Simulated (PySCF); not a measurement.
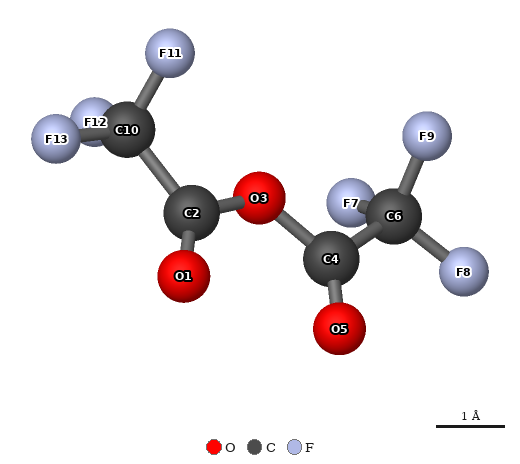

C4O3F6, before the relaxation. Style: ball-and-stick. Shown at a tilt.

The start comes from GFN2-xTB. Its atoms were then displaced at random by about 0.01 Å.

Method: PySCF 2.14.0, density-fitted response routines, PBE0-D3(BJ)/def2-SVP geometry optimisation, gas phase.

```xyz
13

O    -1.1717   -1.5994   -1.2055
C    -1.1290   -0.6426   -0.4995
O    -0.0164   -0.0306   -0.0334
C     1.2916   -0.4534   -0.3586
O     1.5497   -1.3566   -1.0738
C     2.2619    0.4824    0.3872
F     2.1012    1.7455    0.0232
F     3.5324    0.1386    0.1108
F     2.0883    0.4087    1.7284
C    -2.3457    0.1400    0.0995
F    -2.3307    0.1158    1.4311
F    -2.3121    1.4184   -0.2921
F    -3.5138   -0.3836   -0.3277
```

**Where does the relaxation end?**

The energy falls by 3.64 kcal/mol in 18 geometry steps. The atom that moves furthest after the best rigid fit is O5 (0.58 Å). By element the largest moves are O 0.58 Å, F 0.45 Å, C 0.22 Å. Some distances before and after: O3–C4 1.413 → 1.366 Å, C10–F13 1.350 → 1.316 Å, C6–F8 1.345 → 1.317 Å, C6–F9 1.354 → 1.328 Å. Among the angles between lasting bonds that change: O5–C4–C6 128.3° → 125.1°. Cost: 5.1 min on 1 thread of Intel(R) Xeon(R) Platinum 8375C CPU @ 2.90GHz, on a shared host.

Step by step:

```csv
step,"E − E(0), kcal/mol"
0,0.00
1,-2.84
2,-3.15
3,-3.20
4,-3.46
5,-3.43
6,-3.50
7,-3.51
8,-3.52
9,-3.53
10,-3.55
11,-3.57
12,-3.59
13,-3.59
14,-3.61
15,-3.62
16,-3.63
17,-3.63
18,-3.64
```

Final geometry:

```xyz
13

O    -1.1280   -1.8059   -0.6952
C    -1.1125   -0.6975   -0.2884
O    -0.0048    0.0362    0.0311
C     1.2317   -0.2659   -0.4647
O     1.4660   -0.9021   -1.4315
C     2.2889    0.4112    0.4280
F     2.1203    1.7281    0.4097
F     3.4957    0.1207   -0.0116
F     2.1635   -0.0187    1.6779
C    -2.3589    0.1545    0.0171
F    -2.3773    0.4928    1.3006
F    -2.3337    1.2620   -0.7157
F    -3.4453   -0.5322   -0.2675
```

After the run, drawn alike:

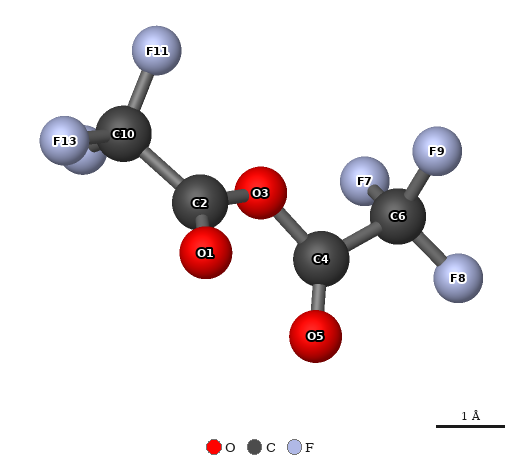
